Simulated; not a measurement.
**Geometry relaxation of CH7OSi (part 1 of 2)**

The run: geometry relaxation of CH7OSi, multiplicity 2. Method and program: UKS PBE0-D4/def2-SVP.

The input holds or restrains some coordinates. Figures and captions count atoms from 1; the log counts them from 0 in places.

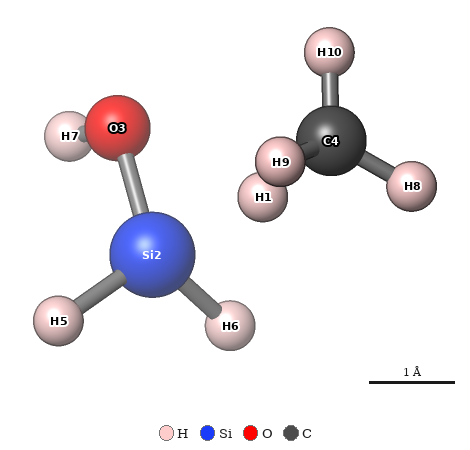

*The structure as given in the input (ball-and-stick view, seen at a tilt; atoms are numbered from 1 in the order of the input).*

Bond lengths as drawn: C–H 1.10 Å, H–O 0.96 Å, H–Si 1.50 Å and O–Si 1.67 Å.

Input:
```yaml
crystal:
  periodic: [false, false, false]
  atoms:
    - { symbol: H, position_ang: [-0.35393, -0.530982, 0.43789] }
    - { symbol: Si, position_ang: [1.150694, 0.275198, -1.070574] }
    - { symbol: O, position_ang: [0.682026, 1.875005, -1.071327] }
    - { symbol: C, position_ang: [-1.413059, -0.838814, 1.441167] }
    - { symbol: H, position_ang: [0.872254, -0.499084, -2.326969] }
    - { symbol: H, position_ang: [2.488712, -0.024401, -0.45777] }
    - { symbol: H, position_ang: [1.230589, 2.387456, -1.673177] }
    - { symbol: H, position_ang: [-0.814135, -1.362358, 2.194608] }
    - { symbol: H, position_ang: [-2.085107, -1.451069, 0.829684] }
    - { symbol: H, position_ang: [-1.758146, 0.16905, 1.696369] }
magnetization:
  spin_polarized: true
  initial_magnetization: 1
basis:
  gaussian: { orbitals: def2-SVP }
hamiltonian:
  xc: pbe0
  dispersion: d4
output:
  forces: true
relax:
  f_tol: 0.02
  max_steps: 50
  escape_saddle: false
  constraints: [{ distance: [0, 3] }, { distance: [0, 1] }]
```

Machine: 1 thread of Arm Neoverse V1, 24 GiB of memory available, shared host.

Run as:
```bash
dft run input.yaml --threads 1 --pin off --max-ram 2560MiB --backend cpu --events-out ev --progress --plain --runs-dir out
```

What the program printed:
```
The last accepted step is kept in [file] (removed where the run ends without a failure and the disk answers)
Engine: dft, aarch64-unknown-linux-gnu
Functional definition: PBE0
  parameter a = 0.25
  parameter kappa = 0.804
  parameter beta = 0.06672455060314922
  exchange = (1 - a)*pbe_x(kappa = kappa, mu = beta*pi^2/3) + a*exact_x
  correlation = pbe_c(beta = beta)
860 factors; integrals over basis functions are off by at most 3.3e-4 eV
mean field evaluation 1: about -11054.3948 eV, gradient 4.1e1 eV
mean field evaluation 2: about -11043.7495 eV, gradient 6.3e1 eV
mean field evaluation 4: about -11061.7202 eV, gradient 3.6e0 eV
mean field evaluation 8: about -11061.7956 eV, gradient 8.1e-2 eV
mean field evaluation 16: about -11061.7958 eV, gradient 6.0e-5 eV
mean field -11061.79575654 eV, -406.5134960983 hartree, gradient 1.6e-5 eV, S^2 0.760598; 0 other end points of the search recorded, 0 dependent functions left out
the calculation of the forces begins
reference -11061.79578519 eV, -406.5134971513 hartree; 18, 17 occupied and 63, 64 virtual orbitals, 860 factors
relax step   1: F+E_penalty+E_count = -11061.91151251 eV  Δ(F+E_penalty+E_count) = +0.000e0 eV  max|allowed force component| = 4.273e-1 eV/Å  Δτ_max = 0.0000 Å  (29 SCF iters, accepted)
  distance H 0 - C 3 held at 1.491000 Å   reaction = +4.3441e0 eV/Å
  distance H 0 - Si 1 held at 2.278000 Å   reaction = +1.5734e0 eV/Å
these checks for a lower state are left out or cut short: starts, cluster_reference, orbital_swaps, neighbouring_geometries, increment
860 factors; integrals over basis functions are off by at most 3.8e-4 eV
mean field -11061.92840845 eV, -406.5183709662 hartree, gradient 1.9e-5 eV, S^2 0.759287; 0 other end points of the search recorded, 0 dependent functions left out
[... from here on the field's lines of each further geometry are left out, up to the last ...]
relax step   2: F+E_penalty+E_count = -11062.04147695 eV  Δ(F+E_penalty+E_count) = -1.300e-1 eV  max|allowed force component| = 3.690e-1 eV/Å  Δτ_max = 0.1907 Å  (31 SCF iters, accepted)
relax step   3: F+E_penalty+E_count = -11062.05788789 eV  Δ(F+E_penalty+E_count) = -1.641e-2 eV  max|allowed force component| = 2.564e-1 eV/Å  Δτ_max = 0.0633 Å  (28 SCF iters, accepted)
relax step   4: F+E_penalty+E_count = -11062.06072376 eV  Δ(F+E_penalty+E_count) = -2.836e-3 eV  max|allowed force component| = 1.974e-1 eV/Å  Δτ_max = 0.0124 Å  (27 SCF iters, accepted)
relax step   5: F+E_penalty+E_count = -11062.06678948 eV  Δ(F+E_penalty+E_count) = -6.066e-3 eV  max|allowed force component| = 7.843e-2 eV/Å  Δτ_max = 0.0483 Å  (27 SCF iters, accepted)
relax step   6: F+E_penalty+E_count = -11062.06747159 eV  Δ(F+E_penalty+E_count) = -6.821e-4 eV  max|allowed force component| = 1.295e-2 eV/Å  Δτ_max = 0.0395 Å  (28 SCF iters, accepted)
relax step   7: F+E_penalty+E_count = -11062.06773655 eV  Δ(F+E_penalty+E_count) = -2.650e-4 eV  max|allowed force component| = 2.798e-2 eV/Å  Δτ_max = 0.0296 Å  (28 SCF iters, accepted)
relax step   8: F+E_penalty+E_count = -11062.06801449 eV  Δ(F+E_penalty+E_count) = -2.779e-4 eV  max|allowed force component| = 7.765e-2 eV/Å  Δτ_max = 0.0726 Å  (27 SCF iters, accepted)
relax step   9: F+E_penalty+E_count = -11062.06825314 eV  Δ(F+E_penalty+E_count) = -2.387e-4 eV  max|allowed force component| = 5.339e-2 eV/Å  Δτ_max = 0.0127 Å  (26 SCF iters, accepted)
relax step  10: F+E_penalty+E_count = -11062.06861177 eV  Δ(F+E_penalty+E_count) = -3.586e-4 eV  max|allowed force component| = 3.761e-2 eV/Å  Δτ_max = 0.0240 Å  (29 SCF iters, accepted)
relax step  11: F+E_penalty+E_count = -11062.03562035 eV  Δ(F+E_penalty+E_count) = +3.299e-2 eV  max|allowed force component| = 1.467e0 eV/Å  Δτ_max = 0.1957 Å  (31 SCF iters, rejected (line search))
relax step  12: F+E_penalty+E_count = -11062.07310780 eV  Δ(F+E_penalty+E_count) = -4.496e-3 eV  max|allowed force component| = 8.807e-2 eV/Å  Δτ_max = 0.0979 Å  (30 SCF iters, accepted)
relax step  13: F+E_penalty+E_count = -11062.06544813 eV  Δ(F+E_penalty+E_count) = +7.660e-3 eV  max|allowed force component| = 9.812e-1 eV/Å  Δτ_max = 0.0975 Å  (30 SCF iters, rejected (line search))
relax step  14: F+E_penalty+E_count = -11062.07749732 eV  Δ(F+E_penalty+E_count) = -4.390e-3 eV  max|allowed force component| = 9.977e-2 eV/Å  Δτ_max = 0.0488 Å  (27 SCF iters, accepted)
relax step  15: F+E_penalty+E_count = -11062.08190541 eV  Δ(F+E_penalty+E_count) = -4.408e-3 eV  max|allowed force component| = 2.333e-1 eV/Å  Δτ_max = 0.0488 Å  (27 SCF iters, accepted)
relax step  16: F+E_penalty+E_count = -11062.09253969 eV  Δ(F+E_penalty+E_count) = -1.063e-2 eV  max|allowed force component| = 2.497e-1 eV/Å  Δτ_max = 0.0750 Å  (31 SCF iters, accepted)
relax step  17: F+E_penalty+E_count = -11062.10655909 eV  Δ(F+E_penalty+E_count) = -1.402e-2 eV  max|allowed force component| = 5.713e-1 eV/Å  Δτ_max = 0.1123 Å  (30 SCF iters, accepted)
relax step  18: F+E_penalty+E_count = -11062.04698061 eV  Δ(F+E_penalty+E_count) = +5.958e-2 eV  max|allowed force component| = 1.800e0 eV/Å  Δτ_max = 0.1644 Å  (32 SCF iters, rejected (line search))
relax step  19: F+E_penalty+E_count = -11062.11987606 eV  Δ(F+E_penalty+E_count) = -1.332e-2 eV  max|allowed force component| = 4.268e-1 eV/Å  Δτ_max = 0.0822 Å  (30 SCF iters, accepted)
relax step  20: F+E_penalty+E_count = -11062.13539076 eV  Δ(F+E_penalty+E_count) = -1.551e-2 eV  max|allowed force component| = 2.603e-1 eV/Å  Δτ_max = 0.0843 Å  (30 SCF iters, accepted)
relax step  21: F+E_penalty+E_count = -11062.15317149 eV  Δ(F+E_penalty+E_count) = -1.778e-2 eV  max|allowed force component| = 1.330e-1 eV/Å  Δτ_max = 0.1264 Å  (31 SCF iters, accepted)
relax step  22: F+E_penalty+E_count = -11062.15488090 eV  Δ(F+E_penalty+E_count) = -1.709e-3 eV  max|allowed force component| = 1.294e-1 eV/Å  Δτ_max = 0.1673 Å  (30 SCF iters, accepted)
relax step  23: F+E_penalty+E_count = -11062.16201009 eV  Δ(F+E_penalty+E_count) = -7.129e-3 eV  max|allowed force component| = 1.575e-1 eV/Å  Δτ_max = 0.0947 Å  (28 SCF iters, accepted)
relax step  24: F+E_penalty+E_count = -11062.16324750 eV  Δ(F+E_penalty+E_count) = -1.237e-3 eV  max|allowed force component| = 2.092e-2 eV/Å  Δτ_max = 0.0325 Å  (29 SCF iters, accepted)
the calculation of the forces begins
reference -11062.05121646 eV, -406.5228840772 hartree; 18, 17 occupied and 63, 64 virtual orbitals, 860 factors
relax step  25: F+E_penalty+E_count = -11062.16343194 eV  Δ(F+E_penalty+E_count) = -1.844e-4 eV  max|allowed force component| = 4.650e-3 eV/Å  Δτ_max = 0.0117 Å  (26 SCF iters, accepted)
  distance H 0 - C 3 held at 1.491000 Å   reaction = +3.6000e0 eV/Å
  distance H 0 - Si 1 held at 2.278000 Å   reaction = +3.7781e-1 eV/Å
```

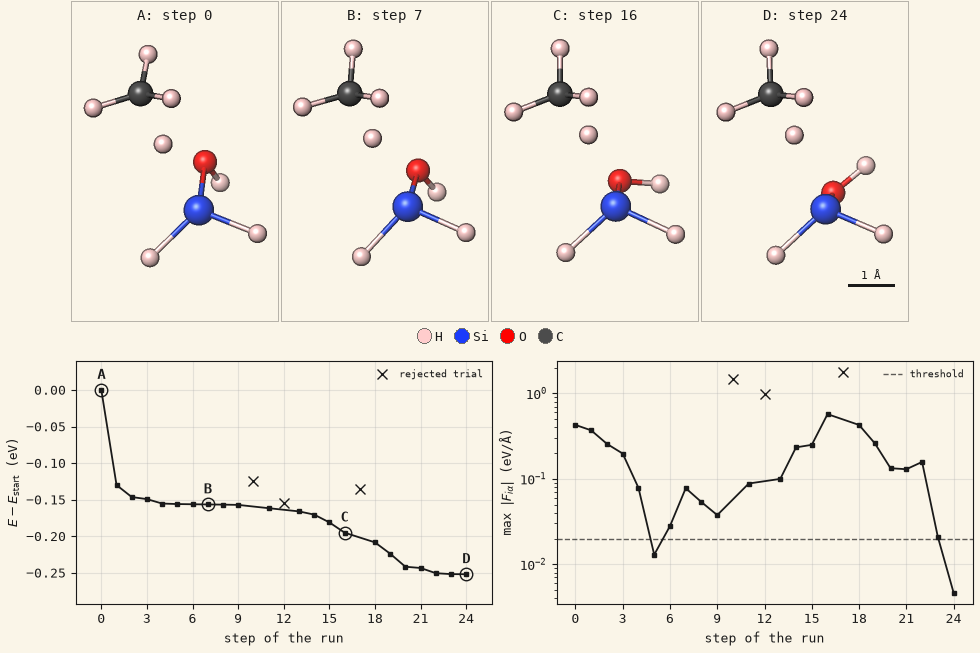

*Frames of the restrained relaxation (ball-and-stick view, seen at an oblique angle) above the curves, on which the letters mark them (the first geometry is step 0 here and step 1 in the log).*

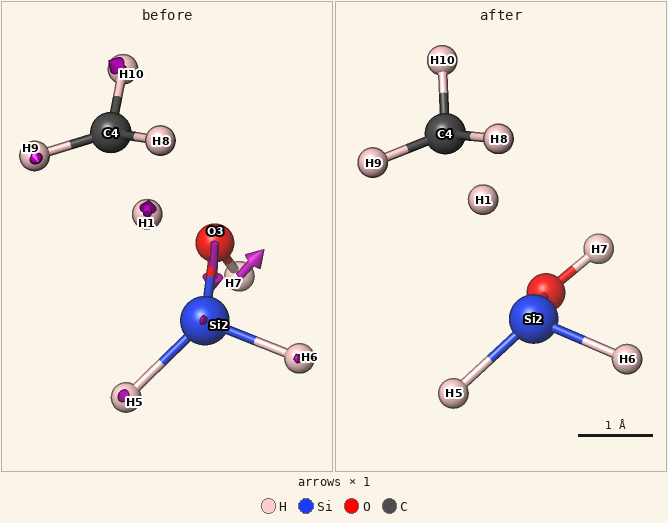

*Before (left) and after (right) the restrained relaxation, at one scale (ball-and-stick view, seen at an oblique angle). The pink arrows give the displacements, at true length.*

Over 24 geometry steps the energy falls by 0.252 eV. Largest force component left free by the constraints: 0.43 eV/Å at the start, 0.0046 eV/Å at the end. The line search rejected the trial steps at points 10, 12, 17 (counted from 0) and went back. The atom that moves furthest after the best rigid fit is O3 (0.79 Å). By element the largest moves are O 0.79 Å, H 0.53 Å, Si 0.09 Å, C 0.03 Å. Distances before and after: Si2–H5 1.502 → 1.492 Å. Among the angles that change: O3–Si2–H5 116.2° → 106.1°, Si2–O3–H7 110.6° → 116.4°, O3–Si2–H6 116.2° → 111.9°. (Atoms are counted from 1 in the order of the input.)

```
860 factors; integrals over basis functions are off by at most 3.6e-4 eV
mean field -11062.05118806 eV, -406.5228830334 hartree, gradient 1.8e-5 eV, S^2 0.758752; 1 other end points of the search recorded, 0 dependent functions left out
the calculation of the forces begins
reference -11062.05121646 eV, -406.5228840772 hartree; 18, 17 occupied and 63, 64 virtual orbitals, 860 factors
Total energy: -11062.16346034 eV, -406.5270089639 hartree
Atom 0 at    -0.438071    -0.274663     0.472793 Å, force    -2.045579    -1.322923     2.118821 eV/Å
Atom 1 at     1.068208     0.306750    -1.134181 Å, force    -0.250572    -0.101079     0.266904 eV/Å
Atom 2 at     1.040117     1.852730    -1.764138 Å, force     0.002559     0.002348    -0.001422 eV/Å
Atom 3 at    -1.387890    -0.862618     1.460332 Å, force     2.291752     1.419815    -2.383066 eV/Å
Atom 4 at     0.724790    -0.605943    -2.263479 Å, force     0.003549     0.001448    -0.002397 eV/Å
Atom 5 at     2.416480    -0.042454    -0.566781 Å, force    -0.001038     0.002396    -0.002293 eV/Å
Atom 6 at     1.306722     2.561631    -1.170845 Å, force    -0.000941    -0.001996     0.001649 eV/Å
Atom 7 at    -0.765111    -1.337194     2.227096 Å, force     0.001057     0.000236     0.000278 eV/Å
Atom 8 at    -1.993605    -1.579982     0.895179 Å, force    -0.000704    -0.000428     0.001097 eV/Å
Atom 9 at    -1.971741    -0.018256     1.843927 Å, force    -0.000081     0.000183     0.000431 eV/Å
Dipole moment:     0.101890     0.134821     0.229607 e Å
```

Trajectory as extended XYZ (Å, eV, eV/Å), 25 frames, from step=1 to step=25:
```
10
Properties=species:S:1:pos:R:3:forces:R:3 step=1 energy=-11061.91151
H    -0.3539   -0.5310    0.4379   -2.0431  -0.4841   1.9118
Si    1.1507    0.2752   -1.0706   -0.9156  -0.9841   1.0409
O     0.6820    1.8750   -1.0713    0.4108  -0.0908  -0.3314
C    -1.4131   -0.8388    1.4412    3.0609   0.8529  -2.8917
H     0.8723   -0.4991   -2.3270    0.2319   0.2968  -0.0607
H     2.4887   -0.0244   -0.4578    0.0263   0.2364  -0.2981
H     1.2306    2.3875   -1.6732   -0.0664   0.3871  -0.0407
H    -0.8141   -1.3624    2.1946   -0.3486  -0.0174   0.1560
H    -2.0851   -1.4511    0.8297   -0.1740  -0.0050   0.3314
H    -1.7581    0.1691    1.6964   -0.1822  -0.1919   0.1825
10
Properties=species:S:1:pos:R:3:forces:R:3 step=2 energy=-11062.04148
H    -0.3631   -0.5830    0.4588   -2.3675  -0.5327   2.2039
Si    1.1074    0.3005   -1.0400   -0.1362   0.1228   0.0862
O     0.7836    1.9458   -1.1773    0.2060  -0.3690  -0.0841
C    -1.4243   -0.8836    1.4620    2.3329   0.4754  -2.1590
H     0.9613   -0.3932   -2.3688   -0.0916  -0.0044   0.0785
H     2.5180    0.0639   -0.5683   -0.0895  -0.0041   0.0805
H     1.3742    2.3929   -1.7985   -0.1544   0.0560   0.1192
H    -0.9432   -1.4214    2.2966    0.0123   0.1329  -0.2277
H    -2.1809   -1.5076    0.9581    0.2000   0.1334  -0.0153
H    -1.8330    0.0857    1.7773    0.0879  -0.0104  -0.0821
10
Properties=species:S:1:pos:R:3:forces:R:3 step=3 energy=-11062.05789
H    -0.3755   -0.5241    0.4553   -2.2550  -0.6856   2.1451
Si    1.1320    0.2735   -1.0548   -0.3979  -0.0116   0.3478
O     0.7585    1.9063   -1.1457    0.2564  -0.2482  -0.1585
C    -1.4244   -0.8667    1.4580    2.4873   0.7184  -2.3506
H     0.9537   -0.4191   -2.3765    0.0088   0.0221   0.0287
H     2.5299    0.0434   -0.5534   -0.0310   0.0101  -0.0178
H     1.3266    2.3932   -1.7567   -0.1330   0.0804   0.0944
H    -0.9065   -1.4059    2.2636   -0.0246   0.0680  -0.0870
H    -2.1528   -1.4947    0.9271    0.0673   0.0656   0.0180
H    -1.8417    0.0939    1.7830    0.0217  -0.0192  -0.0202
10
Properties=species:S:1:pos:R:3:forces:R:3 step=4 energy=-11062.06072
H    -0.3791   -0.5237    0.4584   -2.2366  -0.6774   2.1259
Si    1.1270    0.2770   -1.0515   -0.3977  -0.0298   0.3524
O     0.7671    1.9097   -1.1540    0.1974  -0.1973  -0.1204
C    -1.4268   -0.8704    1.4610    2.5482   0.8044  -2.4266
H     0.9455   -0.4192   -2.3687    0.0079  -0.0026   0.0018
H     2.5209    0.0430   -0.5467    0.0005  -0.0049  -0.0073
H     1.3350    2.3962   -1.7641   -0.1046   0.0817   0.0697
H    -0.9001   -1.4069    2.2591   -0.0179   0.0200  -0.0116
H    -2.1478   -1.4968    0.9229    0.0050   0.0186   0.0139
H    -1.8418    0.0911    1.7835   -0.0022  -0.0126   0.0023
10
Properties=species:S:1:pos:R:3:forces:R:3 step=5 energy=-11062.06679
H    -0.3857   -0.5064    0.4597   -2.2249  -0.7366   2.1311
Si    1.1245    0.2825   -1.0523   -0.3326  -0.0758   0.3060
O     0.7953    1.9120   -1.1838    0.0737  -0.0143  -0.0596
C    -1.4259   -0.8763    1.4618    2.5129   0.8880  -2.4198
H     0.9302   -0.4397   -2.3537    0.0173  -0.0004   0.0028
H     2.5085    0.0269   -0.5307    0.0021  -0.0046  -0.0170
H     1.3424    2.4428   -1.7744   -0.0523  -0.0571   0.0598
H    -0.8936   -1.4127    2.2553    0.0027   0.0007  -0.0004
H    -2.1431   -1.5049    0.9223    0.0005   0.0006  -0.0021
H    -1.8528    0.0758    1.7958    0.0006  -0.0005  -0.0008
10
Properties=species:S:1:pos:R:3:forces:R:3 step=6 energy=-11062.06747
H    -0.3982   -0.4864    0.4649   -2.1998  -0.8067   2.1282
Si    1.1130    0.2969   -1.0491   -0.2775  -0.1535   0.2779
O     0.8109    1.9266   -1.2091    0.0006   0.0028  -0.0036
C    -1.4283   -0.8847    1.4665    2.4888   0.9652  -2.4200
H     0.9211   -0.4416   -2.3425   -0.0015   0.0001   0.0129
H     2.4945    0.0294   -0.5246   -0.0102  -0.0007  -0.0013
H     1.3775    2.4415   -1.7924   -0.0021  -0.0025   0.0064
H    -0.8847   -1.4221    2.2516    0.0015  -0.0008  -0.0016
H    -2.1384   -1.5171    0.9218    0.0017  -0.0007  -0.0004
H    -1.8675    0.0574    1.8129   -0.0014  -0.0034   0.0016
```

The run behind this (10 atoms in its input) needed 99 s on one thread of Arm Neoverse V1. The machine was shared with other jobs. The program was a development build.
